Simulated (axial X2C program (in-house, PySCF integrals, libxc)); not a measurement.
# Relativistic diatomic calculation for AtC⁺

System: AtC⁺, single determinant with M_S = 0 and |Λ| = 0.
Method: PBE0, spin-free X2C-1e, At dyall-cv3z, C dyall-v3z (cores contracted) (axial X2C program (in-house, PySCF integrals, libxc)).

**The input**
```
{"zs": [85, 6], "q": 1, "bas": ["dyall-cv3z", "dyall-v3z"], "levels": ["PBE0", "HF", "TPSSh"], "cc": true, "r0": 2.22, "thr": -1.0, "nmax": 90, "npts": 10, "nst": 2, "ntry": 6}
```

The line is the task of a batch: nuclear charges, charge, bases, the levels to run, a first guess of the distance and further settings. This report covers PBE0 without spin-orbit coupling. The log is that of the reference distance 2.028 Å, started from orbitals converged before.

Launched within a batch (the task file carries these settings):
```bash
python <driver script> task.json out
```

**Output**
```
spin-free X2C-1e  PBE0
basis functions 190  fitting functions 1075  grid points 5076
iter        total energy     max residual
   1     -22911.275962869     5.92e-05
   2     -22911.275962368     2.32e-04
   3     -22911.275962904     1.97e-05
   4     -22911.275962908     1.25e-06
   5     -22911.275962908     1.24e-07
converged
one-electron -31508.54289572  Coulomb 8890.07725745  exact exchange -104.86427803  xc functional -321.02315586  nuclear repulsion 133.07710926
```

**The points of the curve**

```
R (Å)    E (hartree)  dipole (D; origin at the first atom, positive when the second is positive)  highest filled (eV)  lowest empty (eV)
1.764  −22911.241401                                                                       −0.72               −15.18              −9.95
1.845  −22911.263765                                                                       −0.27               −15.40             −10.12
1.906  −22911.272576                                                                        0.08               −15.54             −10.25
1.967  −22911.276256                                                                        0.43               −15.66             −10.38
2.028  −22911.275963                                                                        0.79               −15.75             −10.51
2.099  −22911.271838                                                                        1.20               −15.60             −10.65
2.170  −22911.264731                                                                        1.61               −15.39             −10.79
2.261  −22911.252629                                                                        2.13               −15.14             −10.95
2.373  −22911.235116                                                                        2.75               −14.86             −11.14
2.535  −22911.207579                                                                        3.60               −14.53             −11.36
```

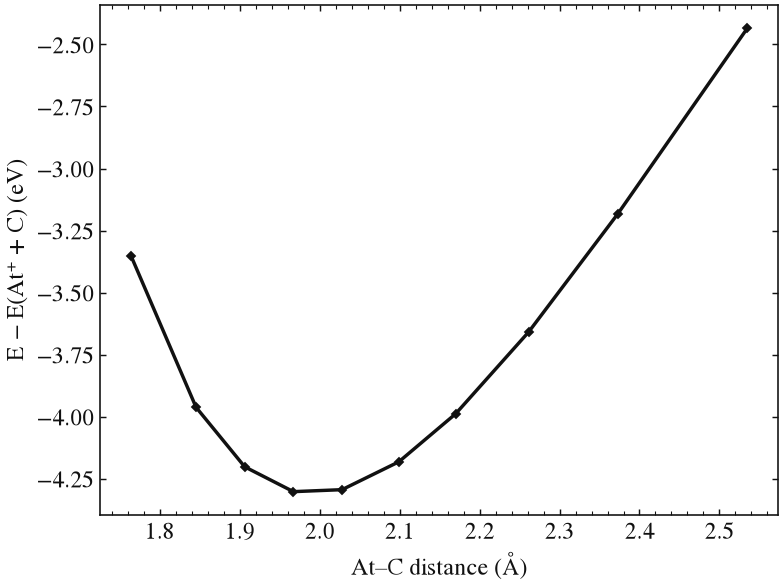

Energy at 10 bond lengths, for one set of occupations held fixed; the line joins the points. A polynomial of degree 6 through 9 points gives rₑ = 1.992 Å, ωₑ = 790.2 cm⁻¹, ωₑxₑ = 2.9 cm⁻¹ and Bₑ = 0.3743 cm⁻¹. The minimum lies 4.31 eV below At⁺ + C, each computed as one determinant at the same level.

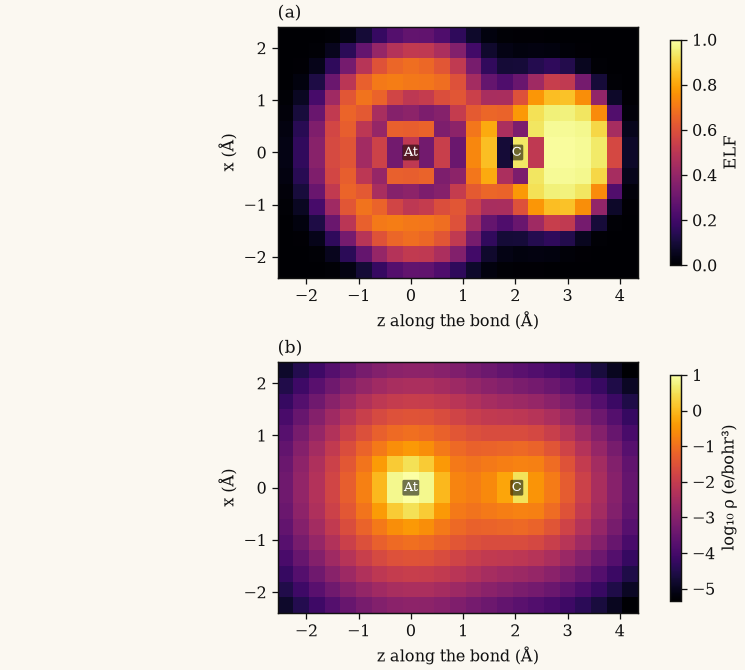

(a) electron localisation function; (b) electron density on a logarithmic scale, in a plane that holds the axis, at 2.03 Å, on points 0.3 Å apart (one half computed, the other mirrored); the structure near the nuclei is finer than these points.

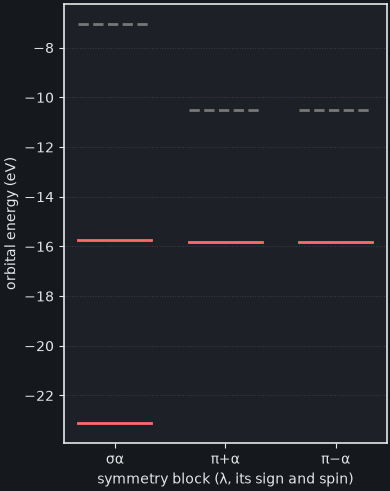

Orbital energies near the frontier at 2.03 Å, filled (solid) and empty (dashed); a label such as π−α means λ = −1 and α spin, and the β levels equal the α ones. The highest filled orbital (σα; 50 % C p, 28 % At p) lies at −15.75 eV, the lowest empty one (π−α; 68 % C p, 24 % At p) at −10.51 eV.

**Results in brief**

| quantity | value |
| --- | --- |
| outcome | converged |
| bond length rₑ | 1.992 Å |
| ωₑ | 790.2 cm⁻¹ |
| energy at the minimum | −22911.27656 hartree |
| depth below the fragments | 4.31 eV |
| hardware | 1 CPU thread, shared host |
| wall time | 3.3 s |
